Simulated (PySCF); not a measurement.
**C$_{4}$H$_{7}$FNSi (doublet): density, localisation and related maps**

The calculation's input:

```
{"job": {"kind": "epr", "basis": "pcH-1"}, "charge": 0, "multiplicity": 2}
N      2.398663    -0.430436    -0.442778
Si     1.054714     0.462371     0.167495
C     -0.287132     0.635323    -1.101593
C     -1.598546     0.195538    -0.581014
C     -1.381060    -0.357119     0.792602
F     -2.489032    -0.860610     1.393939
C     -0.181236    -0.341878     1.346840
H      2.239859    -1.313925    -0.900462
H      3.246437    -0.467483     0.098092
H      1.641308     1.683962     0.726887
H     -0.246092     1.067774    -2.086119
H     -2.319754     1.024691    -0.543648
H     -2.062559    -0.562834    -1.227120
H     -0.016247    -0.735847     2.334713
```

Command:

```sh
OMP_NUM_THREADS=1 python probes_run.py task.json out
```

Geometry: GFN2-xTB.

The calculation used PySCF 2.14.0, density-fitted response routines, UKS B3LYP, pcH-1 on C F H N Si, non-relativistic, mean-field spin-orbit, GIAO.

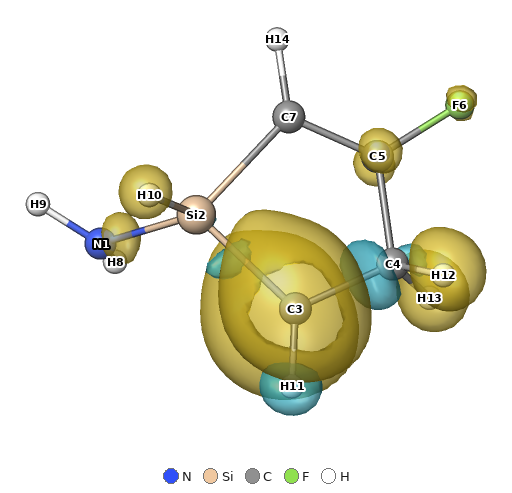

Figure 1. Isosurfaces of the spin density (α minus β) at +0.015 (yellow) and −0.015 e/Å³ (cyan), seen across its widest extent.

Describe the spin distribution.

The unpaired spin (1 electron) lies mostly on C3 (about 0.7), in electrons by Hirshfeld's partition.

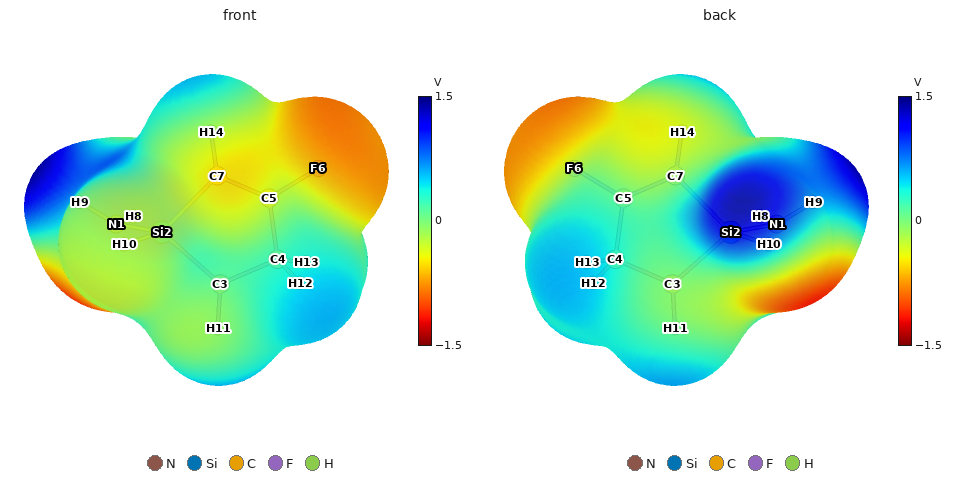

Figure 2. The molecular electrostatic potential painted on the density surface at 0.001 e/bohr³, seen from the front and from behind; red is negative and blue positive.

Where is the surface potential most negative and most positive?

The most negative region (about −1.1 V) lies over N1, the most positive (about +1.4 V) over H8 and H9. N1 is a likely acceptor of a hydrogen bond.

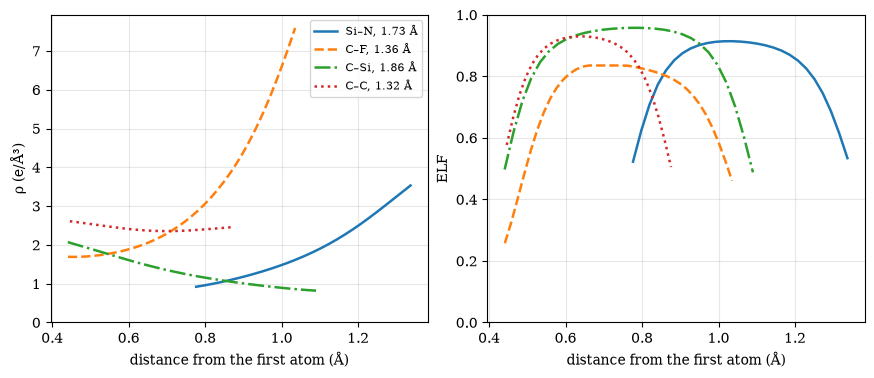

Figure 3. Electron density and ELF along straight lines between neighbouring atoms. The curves leave out the atomic cores.

What can be read from the curves?

Si–N (1.73 Å): ρ is about 1.1 e/Å³ halfway; the ELF peaks at about 0.90 between the atoms (a polar covalent bond).
C–F (1.36 Å): the density is about 2.2 e/Å³ at the midpoint, with its minimum of 1.7 e/Å³ about 0.5 Å from C; the ELF peaks at about 0.85 between the atoms (a shared but strongly polarised pair).
C–Si (1.86 Å): ρ at the midpoint is about 0.97 e/Å³; the ELF peaks at about 0.95 between the atoms; a covalent bond.
C–C (1.32 Å): ρ is about 2.4 e/Å³ halfway; the ELF peaks at about 0.95 between the atoms; a short, multiple covalent bond.

Run time: the PySCF run behind this (14 atoms in its input) took 73 s of wall time on one thread of Arm Neoverse V1, with a peak memory of 0.94 GiB. The host was shared with other jobs, which can slow a run.
